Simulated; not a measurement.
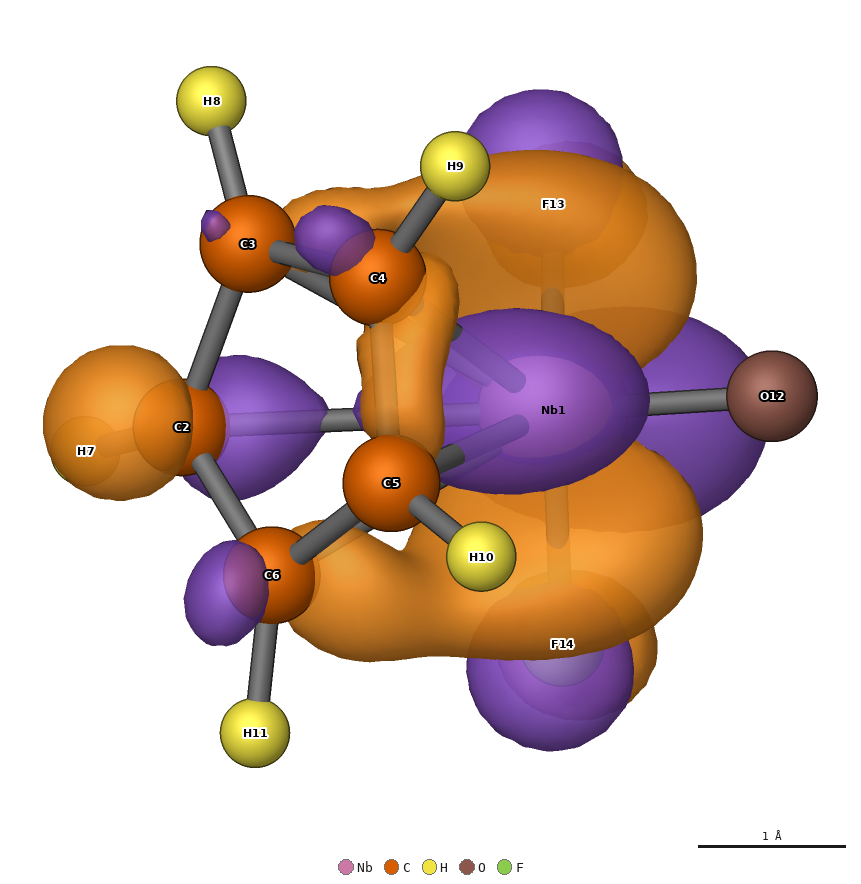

C$_{5}$H$_{5}$F$_{2}$NbO (NbCpOF2). One frontier orbital at ±0.1 Å⁻³ᐟ² (orange and purple are the two phases), seen across its widest extent.

Geometry: PBE0-D4/def2-SVP; core potentials replace the inner electrons of Nb.

Level of theory: RKS PBE0-D4/def2-TZVP.

```json
{"atom": "Nb", "x (Å)": "0.0506", "y (Å)": "0.0058", "z (Å)": "-1.3841"}
{"atom": "C", "x (Å)": "-1.1988", "y (Å)": "-0.0883", "z (Å)": "0.8453"}
{"atom": "C", "x (Å)": "-0.4529", "y (Å)": "1.1101", "z (Å)": "0.8034"}
{"atom": "C", "x (Å)": "0.9261", "y (Å)": "0.7738", "z (Å)": "0.7356"}
{"atom": "C", "x (Å)": "1.0289", "y (Å)": "-0.6399", "z (Å)": "0.7308"}
{"atom": "C", "x (Å)": "-0.2866", "y (Å)": "-1.1695", "z (Å)": "0.7821"}
{"atom": "H", "x (Å)": "-2.2855", "y (Å)": "-0.1682", "z (Å)": "0.8565"}
{"atom": "H", "x (Å)": "-0.8626", "y (Å)": "2.1194", "z (Å)": "0.7893"}
{"atom": "H", "x (Å)": "1.7598", "y (Å)": "1.4734", "z (Å)": "0.6822"}
{"atom": "H", "x (Å)": "1.9539", "y (Å)": "-1.2118", "z (Å)": "0.6686"}
{"atom": "H", "x (Å)": "-0.5492", "y (Å)": "-2.2266", "z (Å)": "0.7550"}
{"atom": "O", "x (Å)": "1.5855", "y (Å)": "0.0075", "z (Å)": "-2.1042"}
{"atom": "F", "x (Å)": "-0.8356", "y (Å)": "1.5127", "z (Å)": "-2.0768"}
{"atom": "F", "x (Å)": "-0.8337", "y (Å)": "-1.4984", "z (Å)": "-2.0837"}
```

> Which orbital is it: HOMO or LUMO?

The LUMO, at −1.91 eV. It lies mainly on Nb1 (about 65 %), F14 (about 10 %) and F13 (about 10 %).

Timing: the PBE0-D4/def2-TZVP single point behind this (14 atoms in its input) needed 2.9 s of wall time on one NVIDIA H100 GPU, with 2 threads of AMD EPYC 7R13. Command: `dft run in.yaml --threads 2 --pin off --events-out ev --progress --plain --max-ram 32768MiB --backend cuda --devices 0, --max-vram 18GiB`. The host and GPU were shared, and the program was a development build.
